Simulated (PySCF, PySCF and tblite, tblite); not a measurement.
# C8H12O: conformers and averaged spectra, part 3 of 4

PySCF and tblite. Atoms count from 0. Earlier steps stand in the parts before.

## 12. Averages: properties at KT3/pcSseg-1

The job: settings as JSON, then the geometry in Å.

```
{"job": {"study": "conf", "smiles": "CCCC1=CCCC1=O", "search": {"seed": 1702, "n_embed": 90, "ff_keep": 18, "window": 4.0, "nmax": 4, "temps": [150, 180, 298.15, 400, 600], "t_ref": 298.15, "order": 0.001, "w0": 100.0}, "level": {"nmr": {"xc": "KT3", "basis": "pcSseg-1"}, "sp": {"xc": "PBE0", "basis": "def2-SVP"}}, "kind": "conf"}, "charge": 0, "multiplicity": 1}
C     -2.427386     0.643807    -0.316536
C     -2.017060    -0.679419     0.316120
C     -0.853093    -1.339361    -0.434519
C      0.387987    -0.517214    -0.341432
C      0.997089     0.183694    -1.301551
C      2.217936     0.903113    -0.829692
C      2.305681     0.553049     0.656795
C      1.124572    -0.365894     0.928839
O      0.857228    -0.874057     1.991490
H     -3.254830     1.086785     0.232538
H     -1.596374     1.345838    -0.310268
H     -2.740958     0.493530    -1.347942
H     -2.868284    -1.363258     0.312880
H     -1.719258    -0.518527     1.353164
H     -1.123382    -1.485382    -1.482683
H     -0.656791    -2.313968     0.018697
H      0.675514     0.248825    -2.328178
H      2.120306     1.978078    -0.997827
H      3.098488     0.570218    -1.383813
H      3.230440     0.037137     0.914712
H      2.233256     1.429949     1.300417
```

What it wrote:

```text
conformer  sym    E(xTB)   E(DFT)   G(298.15 K)  weight  dipole/D
    1     C1      0.000    0.000    0.000   0.3568    3.157
    2     C1      0.162    0.198    0.051   0.3275    3.175
    3     C1      0.253    0.592    0.598   0.1300    3.272
    4     Cs      0.471    0.274    0.387   0.1856    3.246

mean shielding (ppm) by class
class atoms           150 K      180 K   298.15 K      400 K      600 K
  0 C  0            167.839     167.82    167.811    167.822    167.845
  1 C  1            157.551    157.403    157.059    156.912    156.766
  2 C  2            151.153    151.236     151.48    151.609    151.758
  3 C  3             42.354     42.288     42.147     42.091     42.038
  4 C  4             31.362     31.447     31.619     31.685     31.746
  5 C  5            153.478    153.471    153.455    153.448    153.441
  6 C  6            148.938    148.968    149.041    149.076    149.113
  7 C  7             -9.604     -9.614     -9.636     -9.645     -9.654
  8 O  8           -220.494   -220.357    -220.03   -219.885   -219.737
  9 H  9,10,11       30.807     30.802     30.797     30.796     30.797
 10 H  12,13         30.139     30.143     30.151     30.154     30.157
 11 H  14,15         29.428      29.43     29.433     29.433     29.432
 12 H  16             24.46     24.459     24.457     24.456     24.454
 13 H  17,18         29.151     29.151      29.15     29.149     29.148
 14 H  19,20         29.514     29.514     29.514     29.514     29.513
```

The search (ETKDG and KDG, MMFF94s, GFN2-xTB) embedded 90 structures, kept 5 distinct ones after the force field and 4 after xTB; 4 were carried on (window 4.0 kcal/mol at the search's own energies). Energies: PBE0/def2-SVP with D3(BJ).

The conformers at 298 K:

```tsv
no.	group	mirror pair	ΔE xTB	ΔE DFT	ΔG	weight (%)	μ (D)	C0–C1–C2–C3 (°)	C1–C2–C3–C4 (°)	A, B, C (GHz)
1	C1	yes	0.00	0.00	0.00	35.7	3.16	65	-110	2.54, 1.24, 1.00
2	C1	yes	0.16	0.20	0.05	32.8	3.17	180	106	3.21, 1.00, 0.82
3	C1	yes	0.25	0.59	0.60	13.0	3.27	-60	-74	2.54, 1.24, 1.03
4	Cs	no	0.47	0.27	0.39	18.6	3.25	-180	0	3.21, 0.95, 0.75
```

Energies in kcal/mol. ΔG holds xTB vibrations and rotation, symmetry numbers and mirror pairs.

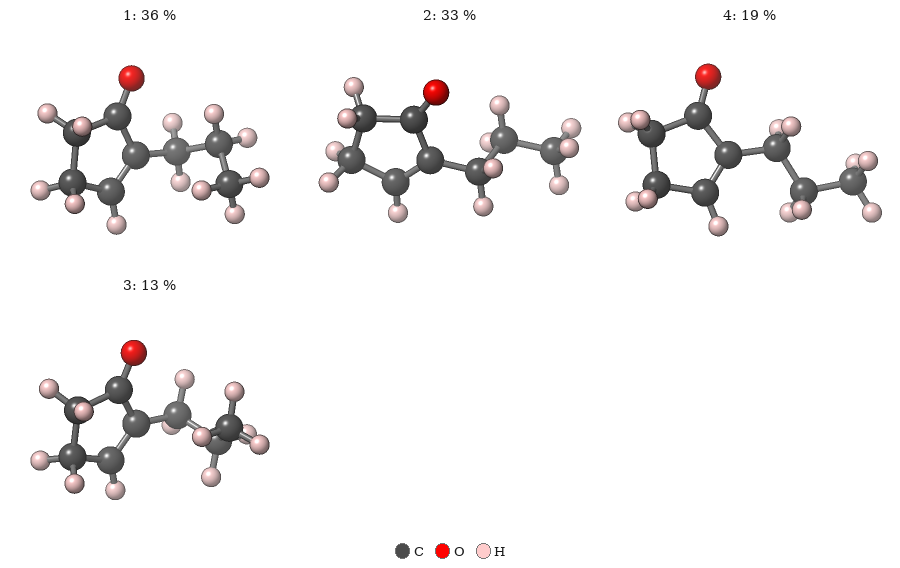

The conformers with their weights.

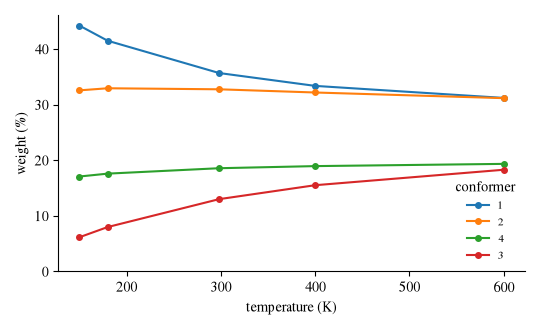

Weights against temperature.

How the weights hang on the way they are made:

```tsv
scheme	1	2	4	3	mean μ (D)
DFT free energy	36	33	19	13	3.19
DFT energy, symmetry counted	42	30	13	15	3.19
DFT energy alone	37	26	23	14	3.20
xTB energy, symmetry counted	38	29	9	25	3.20
xTB free energy	33	33	12	22	3.20
lowest conformer only	100	0	0	0	3.16
equal weights	25	25	25	25	3.21
conformers found from three starts alone	52	48	0	0	3.17
```

Shifts against references run at the same level (17O H2O 330.8, 13C TMS 184.7, 1H TMS 31.76 ppm of shielding), by class of atoms, at 298 K:

```tsv
atoms	environment	no. 1	no. 2	no. 4	average
C7	ketone carbonyl carbon	194.2	194.4	194.5	194.4
C4	β carbon of a C=C–C=O unit	155.4	152.5	149.7	153.1
C3	α carbon of a C=C–C=O unit	141.0	143.4	143.5	142.6
C6	sp3 CH2 α to a carbonyl	36.1	35.8	35.4	35.7
C2	allylic sp3 CH2	33.4	34.8	33.5	33.2
C5	allylic sp3 CH2	31.1	31.2	31.6	31.3
C1	sp3 CH2	25.1	29.9	25.8	27.7
C0	methyl carbon	15.7	18.4	17.7	16.9
H16	hydrogen on a β carbon of a C=C–C=O unit	7.33	7.31	7.15	7.30
H17, H18	hydrogen on an allylic sp3 CH2	2.62	2.59	2.60	2.61
H14, H15	hydrogen on an allylic sp3 CH2	2.43	2.24	2.22	2.33
H19, H20	hydrogen on an sp3 CH2 α to a carbonyl	2.26	2.23	2.22	2.25
H12, H13	hydrogen on an sp3 CH2	1.71	1.53	1.60	1.61
H9, H10, H11	hydrogen on a methyl carbon	0.78	1.09	1.19	0.96
O8	ketone oxygen	553.1	549.8	550.9	550.8
```

Effective distances for nuclear Overhauser effects, ⟨r⁻⁶⟩^(−1/6) over all pairs of two classes (Å): H17···H19 2.55; H9···H12 2.61; H12···H14 2.61; H16···H17 2.62; H9···H14 3.01; H14···H16 3.01; H12···H16 3.20; H9···H16 4.06.

## 13. Shieldings, conformer 1: KT3/pcSseg-1 in dichloromethane

The job: settings as JSON, then the geometry in Å.

```
{"job": {"xc": "KT3", "basis": "pcSseg-1", "solvent": "dichloromethane", "kind": "nmr", "pop": false}, "charge": 0, "multiplicity": 1}
C     -2.427386     0.643807    -0.316536
C     -2.017060    -0.679419     0.316120
C     -0.853093    -1.339361    -0.434519
C      0.387987    -0.517214    -0.341432
C      0.997089     0.183694    -1.301551
C      2.217936     0.903113    -0.829692
C      2.305681     0.553049     0.656795
C      1.124572    -0.365894     0.928839
O      0.857228    -0.874057     1.991490
H     -3.254830     1.086785     0.232538
H     -1.596374     1.345838    -0.310268
H     -2.740958     0.493530    -1.347942
H     -2.868284    -1.363258     0.312880
H     -1.719258    -0.518527     1.353164
H     -1.123382    -1.485382    -1.482683
H     -0.656791    -2.313968     0.018697
H      0.675514     0.248825    -2.328178
H      2.120306     1.978078    -0.997827
H      3.098488     0.570218    -1.383813
H      3.230440     0.037137     0.914712
H      2.233256     1.429949     1.300417
```

What it wrote:

```text
coarse grid: 17216 points
cycle   1  E = -393.1410176384  dE =  1.025e+00  |g| = 9.626e-01  |ddm| = 4.196e+00
cycle   2  E = -392.4143748676  dE =  7.266e-01  |g| = 2.017e+00  |ddm| = 4.048e+00
cycle   3  E = -393.2999865994  dE = -8.856e-01  |g| = 4.188e-01  |ddm| = 3.482e+00
cycle   4  E = -393.3420626719  dE = -4.208e-02  |g| = 9.401e-02  |ddm| = 5.203e-01
cycle   5  E = -393.3438175124  dE = -1.755e-03  |g| = 4.200e-02  |ddm| = 1.102e-01
cycle   6  E = -393.3441825596  dE = -3.650e-04  |g| = 2.054e-02  |ddm| = 6.022e-02
cycle   7  E = -393.3442959361  dE = -1.134e-04  |g| = 4.831e-03  |ddm| = 2.133e-02
cycle   8  E = -393.3443013858  dE = -5.450e-06  |g| = 9.911e-04  |ddm| = 5.836e-03
final grid: 165336 points
cycle   9  E = -393.3766290352  dE = -2.740e-04  |g| = 1.604e-02  |ddm| = 7.918e-02
cycle  10  E = -393.3763734104  dE =  2.556e-04  |g| = 3.900e-02  |ddm| = 5.703e-02
cycle  11  E = -393.3766730948  dE = -2.997e-04  |g| = 3.896e-03  |ddm| = 4.276e-02
cycle  12  E = -393.3766768856  dE = -3.791e-06  |g| = 6.123e-04  |ddm| = 4.595e-03
cycle  13  E = -393.3766769797  dE = -9.408e-08  |g| = 1.498e-04  |ddm| = 8.592e-04
cycle  14  E = -393.3766769842  dE = -4.449e-09  |g| = 6.623e-05  |ddm| = 1.900e-04
cycle  15  E = -393.3766769851  dE = -9.442e-10  |g| = 1.996e-05  |ddm| = 7.242e-05
converged SCF energy = -393.3766769851

GIAO shielding tensors (ppm)
atom      isotropic    diamagn.    paramagn.     s11        s22        s33       span
  0 C      169.721     248.536     -78.815    156.959    168.281    183.922     26.963
  1 C      159.674     248.856     -89.182    153.627    158.909    166.486     12.858
  2 C      152.153     247.148     -94.995    137.407    152.153    166.899     29.491
  3 C       45.031     265.303    -220.271    -39.049     29.820    144.322    183.371
  4 C       24.182     252.089    -227.907    -83.542     20.401    135.687    219.229
  5 C      153.103     252.690     -99.587    145.345    149.569    164.394     19.048
  6 C      147.678     255.960    -108.282    136.887    139.037    167.112     30.225
  7 C      -13.898     247.512    -261.409    -76.041    -28.833     63.182    139.223
  8 O     -179.137     404.982    -584.119   -630.417   -267.823    360.830    991.247
  9 H       30.738      28.667       2.071     26.348     28.064     37.803     11.455
 10 H       30.891      33.414      -2.523     26.055     31.773     34.846      8.791
 11 H       31.204      30.524       0.680     27.775     28.635     37.200      9.425
 12 H       30.192      29.451       0.741     25.489     28.650     36.438     10.949
 13 H       30.029      33.210      -3.181     25.139     29.785     35.164     10.025
 14 H       29.650      32.275      -2.625     25.574     28.931     34.444      8.870
 15 H       28.893      31.040      -2.147     25.421     27.131     34.127      8.706
 16 H       24.019      34.560     -10.542     20.503     23.920     27.633      7.130
 17 H       28.952      29.816      -0.863     25.261     26.841     34.756      9.495
 18 H       28.961      28.269       0.692     24.755     26.954     35.174     10.418
 19 H       29.389      28.846       0.543     25.433     28.058     34.676      9.243
 20 H       29.373      30.613      -1.240     25.964     27.900     34.256      8.292
```

Run time: 37 s. Hardware: 1 thread of Arm Neoverse V1, shared host; peak memory 0.95 GiB.

In short: HOMO -5.71 eV, LUMO -2.07 eV; dipole 4.23 D.

## 14. Single-point energy, conformer 1: BHandHLYP/6-311G** in dichloromethane

Changed since step 13:

```diff
@@ -1,2 +1,2 @@
-{"job": {"xc": "KT3", "basis": "pcSseg-1", "solvent": "dichloromethane", "kind": "nmr", "pop": false}, "charge": 0, "multiplicity": 1}
+{"job": {"xc": "BHandHLYP", "basis": "6-311G**", "solvent": "dichloromethane", "kind": "sp"}, "charge": 0, "multiplicity": 1}
 C     -2.427386     0.643807    -0.316536
```

What it wrote:

```text
coarse grid: 17216 points
cycle   1  E = -387.0308092468  dE =  1.630e+00  |g| = 7.771e-01  |ddm| = 3.648e+00
cycle   2  E = -386.9515910445  dE =  7.922e-02  |g| = 1.076e+00  |ddm| = 2.068e+00
cycle   3  E = -387.1566880087  dE = -2.051e-01  |g| = 9.019e-02  |ddm| = 1.318e+00
cycle   4  E = -387.1583226238  dE = -1.635e-03  |g| = 4.676e-02  |ddm| = 1.121e-01
cycle   5  E = -387.1588745907  dE = -5.520e-04  |g| = 5.448e-03  |ddm| = 4.482e-02
cycle   6  E = -387.1588831710  dE = -8.580e-06  |g| = 2.884e-03  |ddm| = 8.557e-03
final grid: 165336 points
cycle   7  E = -387.1627861184  dE = -2.389e-05  |g| = 4.924e-03  |ddm| = 2.651e-02
cycle   8  E = -387.1627848059  dE =  1.313e-06  |g| = 5.767e-03  |ddm| = 8.055e-03
cycle   9  E = -387.1627918625  dE = -7.057e-06  |g| = 6.710e-04  |ddm| = 5.146e-03
cycle  10  E = -387.1627919496  dE = -8.713e-08  |g| = 2.528e-04  |ddm| = 5.804e-04
cycle  11  E = -387.1627919638  dE = -1.420e-08  |g| = 6.550e-05  |ddm| = 4.486e-04
cycle  12  E = -387.1627919653  dE = -1.443e-09  |g| = 3.475e-05  |ddm| = 8.525e-05
cycle  13  E = -387.1627919656  dE = -3.554e-10  |g| = 6.975e-06  |ddm| = 7.302e-05
converged SCF energy = -387.1627919656
```

Run time: 26 s. Hardware: 1 thread of Arm Neoverse V1, shared host; peak memory 0.89 GiB.

Key values: HOMO -8.31 eV, LUMO 0.09 eV; dipole 4.59 D.

## 15. Shieldings, conformer 2: KT3/pcSseg-1 in dichloromethane

The job: settings as JSON, then the geometry in Å.

```
{"job": {"xc": "KT3", "basis": "pcSseg-1", "solvent": "dichloromethane", "kind": "nmr", "pop": false}, "charge": 0, "multiplicity": 1}
C      3.306585    -0.165987    -0.322530
C      1.858667    -0.302509     0.128193
C      0.905423     0.444189    -0.812576
C     -0.508294     0.295160    -0.362197
C     -1.296025     1.199359     0.225948
C     -2.654227     0.676573     0.561813
C     -2.625583    -0.774112     0.077363
C     -1.236385    -0.980915    -0.505865
O     -0.822811    -2.003479    -0.997925
H      3.605661     0.880284    -0.341725
H      3.967795    -0.699487     0.356185
H      3.434396    -0.577890    -1.320982
H      1.748449     0.095919     1.139899
H      1.577885    -1.356579     0.147696
H      1.001993     0.019630    -1.814602
H      1.175587     1.501766    -0.850371
H     -1.021562     2.217050     0.450761
H     -3.427673     1.263613     0.061355
H     -2.839038     0.750256     1.636021
H     -2.788689    -1.490727     0.882321
H     -3.371073    -0.975172    -0.692076
```

What it wrote:

```text
coarse grid: 17216 points
cycle   1  E = -393.1415166526  dE =  1.021e+00  |g| = 9.622e-01  |ddm| = 4.214e+00
cycle   2  E = -392.4121778911  dE =  7.293e-01  |g| = 2.020e+00  |ddm| = 4.113e+00
cycle   3  E = -393.3001351884  dE = -8.880e-01  |g| = 4.198e-01  |ddm| = 3.552e+00
cycle   4  E = -393.3426987542  dE = -4.256e-02  |g| = 9.017e-02  |ddm| = 5.224e-01
cycle   5  E = -393.3441988252  dE = -1.500e-03  |g| = 4.510e-02  |ddm| = 1.042e-01
cycle   6  E = -393.3446491184  dE = -4.503e-04  |g| = 1.935e-02  |ddm| = 6.174e-02
cycle   7  E = -393.3447499696  dE = -1.009e-04  |g| = 4.654e-03  |ddm| = 2.021e-02
cycle   8  E = -393.3447551408  dE = -5.171e-06  |g| = 8.071e-04  |ddm| = 5.627e-03
final grid: 165336 points
cycle   9  E = -393.3774396208  dE = -2.811e-04  |g| = 1.566e-02  |ddm| = 8.394e-02
cycle  10  E = -393.3771932956  dE =  2.463e-04  |g| = 3.845e-02  |ddm| = 5.643e-02
cycle  11  E = -393.3774813793  dE = -2.881e-04  |g| = 3.516e-03  |ddm| = 4.233e-02
cycle  12  E = -393.3774844612  dE = -3.082e-06  |g| = 6.175e-04  |ddm| = 4.180e-03
cycle  13  E = -393.3774845485  dE = -8.731e-08  |g| = 2.055e-04  |ddm| = 8.174e-04
cycle  14  E = -393.3774845561  dE = -7.584e-09  |g| = 1.099e-04  |ddm| = 2.844e-04
cycle  15  E = -393.3774845595  dE = -3.442e-09  |g| = 2.248e-05  |ddm| = 1.214e-04
cycle  16  E = -393.3774845597  dE = -1.154e-10  |g| = 4.966e-06  |ddm| = 2.392e-05
converged SCF energy = -393.3774845597

GIAO shielding tensors (ppm)
atom      isotropic    diamagn.    paramagn.     s11        s22        s33       span
  0 C      166.961     244.889     -77.927    156.242    158.733    185.909     29.667
  1 C      154.866     249.294     -94.428    140.243    156.304    168.049     27.806
  2 C      150.626     249.258     -98.632    130.373    151.291    170.213     39.840
  3 C       42.588     264.439    -221.851    -45.507     29.989    143.283    188.791
  4 C       26.988     251.676    -224.688    -76.690     21.101    136.554    213.244
  5 C      153.040     253.527    -100.487    145.268    149.659    164.194     18.926
  6 C      147.953     256.784    -108.831    137.505    139.195    167.159     29.654
  7 C      -14.164     247.278    -261.442    -76.591    -29.326     63.425    140.016
  8 O     -176.648     405.897    -582.545   -625.190   -266.499    361.743    986.932
  9 H       30.765      28.724       2.042     26.781     29.174     36.341      9.560
 10 H       30.458      27.161       3.298     26.230     27.722     37.424     11.194
 11 H       30.722      28.631       2.091     26.796     29.132     36.240      9.444
 12 H       30.658      33.664      -3.006     26.095     31.113     34.766      8.671
 13 H       29.871      33.949      -4.077     24.728     30.969     33.917      9.189
 14 H       29.374      33.092      -3.718     26.256     28.902     32.965      6.709
 15 H       29.535      33.649      -4.114     24.943     29.967     33.694      8.751
 16 H       24.031      34.879     -10.849     20.813     23.675     27.604      6.791
 17 H       28.979      28.319       0.661     24.859     26.982     35.097     10.239
 18 H       29.008      29.694      -0.686     25.109     26.946     34.968      9.860
 19 H       29.408      30.320      -0.913     25.795     28.073     34.355      8.560
 20 H       29.417      28.848       0.569     25.523     28.119     34.607      9.084
```

Wall time 37 s (1 thread of Arm Neoverse V1, shared host); peak memory 0.96 GiB.

Key values: HOMO -5.72 eV, LUMO -2.07 eV; dipole 4.24 D.

## 16. Single-point energy, conformer 2: BHandHLYP/6-311G** in dichloromethane

Changed since step 15:

```diff
@@ -1,2 +1,2 @@
-{"job": {"xc": "KT3", "basis": "pcSseg-1", "solvent": "dichloromethane", "kind": "nmr", "pop": false}, "charge": 0, "multiplicity": 1}
+{"job": {"xc": "BHandHLYP", "basis": "6-311G**", "solvent": "dichloromethane", "kind": "sp"}, "charge": 0, "multiplicity": 1}
 C      3.306585    -0.165987    -0.322530
```

What it wrote:

```text
coarse grid: 17216 points
cycle   1  E = -387.0311101400  dE =  1.625e+00  |g| = 7.768e-01  |ddm| = 3.659e+00
cycle   2  E = -386.9513428289  dE =  7.977e-02  |g| = 1.077e+00  |ddm| = 2.111e+00
cycle   3  E = -387.1569056640  dE = -2.056e-01  |g| = 8.940e-02  |ddm| = 1.347e+00
cycle   4  E = -387.1585574246  dE = -1.652e-03  |g| = 4.477e-02  |ddm| = 1.105e-01
cycle   5  E = -387.1590672631  dE = -5.098e-04  |g| = 4.891e-03  |ddm| = 4.264e-02
cycle   6  E = -387.1590748897  dE = -7.627e-06  |g| = 2.579e-03  |ddm| = 8.418e-03
final grid: 165336 points
cycle   7  E = -387.1636539811  dE = -2.430e-05  |g| = 4.895e-03  |ddm| = 2.632e-02
cycle   8  E = -387.1636533051  dE =  6.760e-07  |g| = 5.537e-03  |ddm| = 8.033e-03
cycle   9  E = -387.1636597621  dE = -6.457e-06  |g| = 7.482e-04  |ddm| = 5.004e-03
cycle  10  E = -387.1636598704  dE = -1.082e-07  |g| = 2.356e-04  |ddm| = 6.292e-04
cycle  11  E = -387.1636598838  dE = -1.347e-08  |g| = 6.299e-05  |ddm| = 4.710e-04
cycle  12  E = -387.1636598853  dE = -1.434e-09  |g| = 3.667e-05  |ddm| = 8.633e-05
cycle  13  E = -387.1636598856  dE = -3.845e-10  |g| = 7.555e-06  |ddm| = 7.622e-05
converged SCF energy = -387.1636598856
```

Run time: 25 s. Hardware: 1 thread of Arm Neoverse V1, shared host; peak memory 0.91 GiB.

Key values: HOMO -8.30 eV, LUMO 0.11 eV; dipole 4.62 D.

## 17. Shieldings, conformer 3: KT3/pcSseg-1 in dichloromethane

The job: settings as JSON, then the geometry in Å.

```
{"job": {"xc": "KT3", "basis": "pcSseg-1", "solvent": "dichloromethane", "kind": "nmr", "pop": false}, "charge": 0, "multiplicity": 1}
C     -2.221360    -1.018089    -0.229001
C     -2.155962     0.483493     0.018040
C     -1.015511     1.143424    -0.767567
C      0.314979     0.587251    -0.381009
C      1.018903     0.797732     0.734599
C      2.301677     0.033753     0.779807
C      2.319744    -0.746109    -0.536320
C      1.039464    -0.354363    -1.256717
O      0.693411    -0.740234    -2.347502
H     -3.081915    -1.451457     0.275903
H     -2.302764    -1.224206    -1.293507
H     -1.323041    -1.506866     0.142073
H     -2.016772     0.673430     1.084938
H     -3.099138     0.943306    -0.284387
H     -1.033854     2.221176    -0.589064
H     -1.162285     0.961317    -1.834252
H      0.730952     1.446358     1.545739
H      2.326251    -0.624131     1.651644
H      3.151385     0.714666     0.867175
H      3.176615    -0.497840    -1.162354
H      2.330300    -1.825665    -0.385013
```

What it wrote:

```text
coarse grid: 17216 points
cycle   1  E = -393.1412671561  dE =  1.026e+00  |g| = 9.613e-01  |ddm| = 4.198e+00
cycle   2  E = -392.4042309362  dE =  7.370e-01  |g| = 2.024e+00  |ddm| = 4.064e+00
cycle   3  E = -393.2988867054  dE = -8.947e-01  |g| = 4.222e-01  |ddm| = 3.502e+00
cycle   4  E = -393.3417597302  dE = -4.287e-02  |g| = 9.594e-02  |ddm| = 5.287e-01
cycle   5  E = -393.3435538386  dE = -1.794e-03  |g| = 4.465e-02  |ddm| = 1.129e-01
cycle   6  E = -393.3439769826  dE = -4.231e-04  |g| = 2.111e-02  |ddm| = 6.233e-02
cycle   7  E = -393.3440963240  dE = -1.193e-04  |g| = 4.987e-03  |ddm| = 2.223e-02
cycle   8  E = -393.3441021175  dE = -5.793e-06  |g| = 1.051e-03  |ddm| = 5.961e-03
final grid: 165336 points
cycle   9  E = -393.3758961208  dE = -2.718e-04  |g| = 1.629e-02  |ddm| = 8.187e-02
cycle  10  E = -393.3756232368  dE =  2.729e-04  |g| = 4.024e-02  |ddm| = 5.823e-02
cycle  11  E = -393.3759418919  dE = -3.187e-04  |g| = 3.698e-03  |ddm| = 4.380e-02
cycle  12  E = -393.3759453195  dE = -3.428e-06  |g| = 6.316e-04  |ddm| = 4.311e-03
cycle  13  E = -393.3759454145  dE = -9.501e-08  |g| = 1.860e-04  |ddm| = 8.033e-04
cycle  14  E = -393.3759454200  dE = -5.435e-09  |g| = 1.116e-04  |ddm| = 2.692e-04
cycle  15  E = -393.3759454234  dE = -3.485e-09  |g| = 2.500e-05  |ddm| = 1.248e-04
cycle  16  E = -393.3759454236  dE = -1.419e-10  |g| = 5.534e-06  |ddm| = 2.731e-05
converged SCF energy = -393.3759454236

GIAO shielding tensors (ppm)
atom      isotropic    diamagn.    paramagn.     s11        s22        s33       span
  0 C      169.633     249.098     -79.465    156.342    169.068    183.490     27.148
  1 C      153.386     248.258     -94.872    143.623    150.929    165.607     21.984
  2 C      156.434     247.663     -91.229    140.115    155.431    173.756     33.641
  3 C       42.750     264.667    -221.917    -45.376     30.815    142.810    188.186
  4 C       26.301     252.466    -226.165    -79.660     15.964    142.600    222.260
  5 C      152.862     252.374     -99.512    144.480    149.858    164.249     19.770
  6 C      149.054     255.717    -106.663    139.133    140.815    167.213     28.080
  7 C      -14.242     248.334    -262.576    -76.047    -31.405     64.726    140.772
  8 O     -171.766     404.403    -576.169   -611.231   -266.172    362.104    973.335
  9 H       30.786      28.656       2.130     26.325     27.981     38.052     11.727
 10 H       31.098      31.214      -0.117     27.288     29.621     36.384      9.095
 11 H       30.991      33.744      -2.753     26.477     31.882     34.613      8.136
 12 H       30.345      32.582      -2.237     26.383     29.187     35.464      9.081
 13 H       29.913      29.138       0.775     25.612     28.028     36.099     10.487
 14 H       29.342      30.846      -1.504     24.812     27.650     35.564     10.752
 15 H       29.386      32.671      -3.285     26.173     28.374     33.610      7.437
 16 H       23.921      34.623     -10.702     20.321     23.480     27.961      7.640
 17 H       28.957      30.125      -1.169     25.170     26.857     34.842      9.672
 18 H       28.900      28.409       0.491     24.634     26.901     35.164     10.530
 19 H       29.387      28.566       0.821     25.250     28.057     34.856      9.605
 20 H       29.347      30.446      -1.099     25.923     27.774     34.343      8.420
```

Wall time 37 s (1 thread of Arm Neoverse V1, shared host); peak memory 0.97 GiB.

Key values: HOMO -5.75 eV, LUMO -2.10 eV; dipole 4.40 D.

[end of part 3 of 4]
